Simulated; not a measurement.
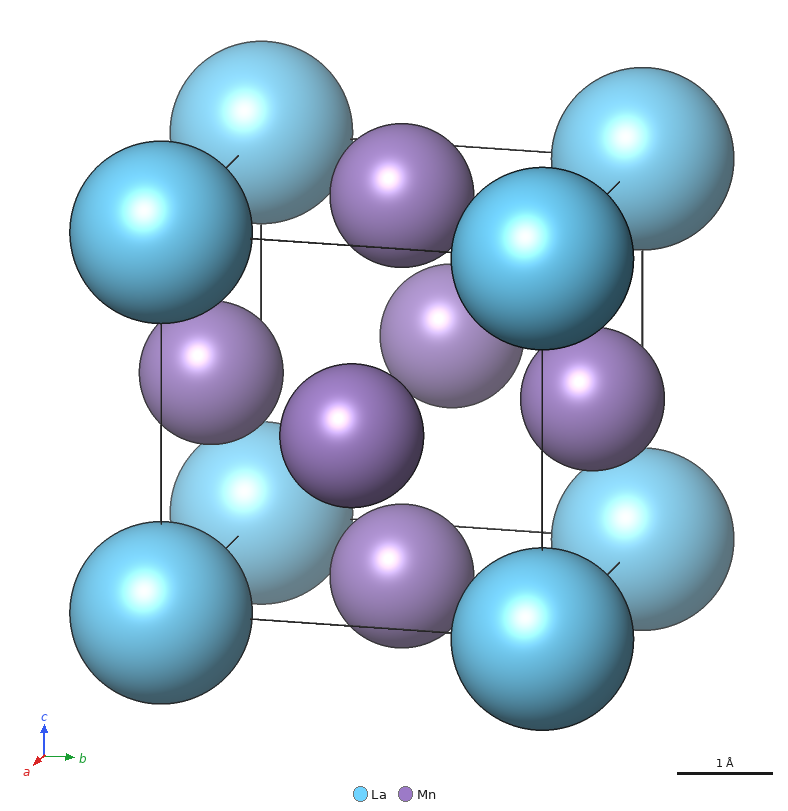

We look at a spheres-only model of the crystal slightly off an axis. The lines enclose the conventional unit cell; boundary atoms appear with their images.

LaMn₃, Cu₃Au (L1₂) type, space group Pm-3m (No. 221), a = 4.165 Å, b = 4.165 Å, c = 4.165 Å, α = 90.00°, β = 90.00°, γ = 90.00°. Starting structure: a structure type filled with these elements by a generator (whether the compound takes this form wasn't checked). The cell was then set to another volume. It was run through an electronic-structure code as a DFT input.

This one geometry was computed with an electronic-structure code (DFT, plane waves, PAW) at five levels of theory: PBE, PBE with spin-orbit coupling, LDA, r2SCAN and PBEsol.

Which level gives the highest pressure at this volume, and what does that say about its equilibrium volume?

Highest: r2SCAN (3.3 GPa), which points to the largest equilibrium volume. Lowest, with the smallest volume: LDA (-9.1 GPa). Levels within 0.5 GPa of each other can't be told apart.

How does the band gap change with the level of theory?

All levels give a metal.

Collect the results in a table.

| level | cutoff (eV) | k-mesh of the run's cell | gap (eV) | pressure (GPa) | absolute moment (μB/atom) |
| --- | --- | --- | --- | --- | --- |
| PBE | 420 | 8×8×8 | metal | 0.0 | 2.55 |
| PBE with spin-orbit coupling | 420 | 8×8×8 | metal | 0.1 | 2.55 |
| LDA | 420 | 8×8×8 | metal | -9.1 | 2.47 |
| r2SCAN | 500 | 8×8×8 | metal | 3.3 | 2.86 |
| PBEsol | 420 | 8×8×8 | metal | -4.6 | 2.55 |

Gaps are taken on the k-mesh, the band path or extra points of each run.

Wall times with 4 atoms in the input: PBEsol single point, 8.4 s; LDA single point, 8.5 s; PBE single point, 12 s; r2SCAN single point, 33 s; PBE single point with spin-orbit coupling, 2.8 min. They ran on 2 threads of Arm Neoverse V1. Launch command: `dft run input.yaml --threads 2 --pin off --max-ram 2662MiB --backend cpu --events-out ev --progress --plain --runs-dir out`. Each time covers all that its run computed. The hosts were shared with other jobs. The program was a development build.
